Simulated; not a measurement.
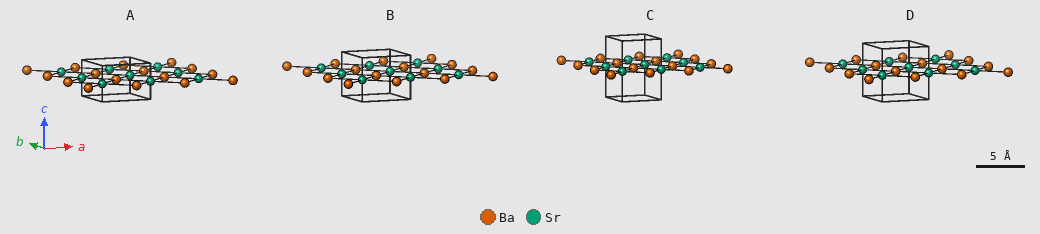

4 geometries from one relaxation of a crystal of BaSr (a generated structure, set up in P4/mmm) (coarse preliminary run), in shuffled order. The picture is a ball-and-stick view of the cell of the calculation, repeated 2 × 2 × 1 with one cell outlined, seen slightly off an axis.

Level of theory: DFT PBE, scalar-relativistic, plane waves, PAW. (plane-wave cutoff 420 eV; k-point mesh 4 × 4 × 4; occupations gaussian; smearing width 0.1 eV; no spin polarisation; cell and atoms relaxed; force threshold 0.04 eV/Å; at most 70 steps)

Put them in the order of the run, from the start to the converged end.

C, D, B, A. They are steps 0, 4, 7, 11, at +2.559 eV per cell of the calculation, +0.769 eV per cell of the calculation, +0.280 eV per cell of the calculation relative to the last. No atom moves by more than 0.005 Å relative to the cell. The volume changes by −8.8 %, with a = b 4.453 → 5.514 Å (+23.8 %), c 6.458 → 3.840 Å (−40.5 %). Near-neighbour distances that change, for instance: Sr–Sr 6.458 → 3.840 Å, Ba–Ba 6.458 → 3.840 Å, Ba–Sr 3.149 → 3.899 Å. The space group stays P4/mmm (No. 123). After 10 accepted moves (11 points after the start) the energy has fallen by 2.559 eV per cell of the calculation. All forces vanish by symmetry, so only the cell relaxes. The pressure goes from 4.22 to 0.04 GPa. The SCF was repeated once at an unchanged geometry on a basis and grid sized afresh for the cell, which shifted the energy by 12.7 meV per cell of the calculation at most.

Time and hardware: the PBE cell relaxation behind this (2 atoms in its input) took 24 s on one thread of AMD EPYC 7B13 (Zen 3), with a peak memory of 0.44 GiB. Launch command: `dft run input.yaml --threads 1 --pin off --max-ram 2560MiB --backend cpu --events-out ev --progress --plain --runs-dir out`. The host was shared, so the time is rough. The program was a development build.
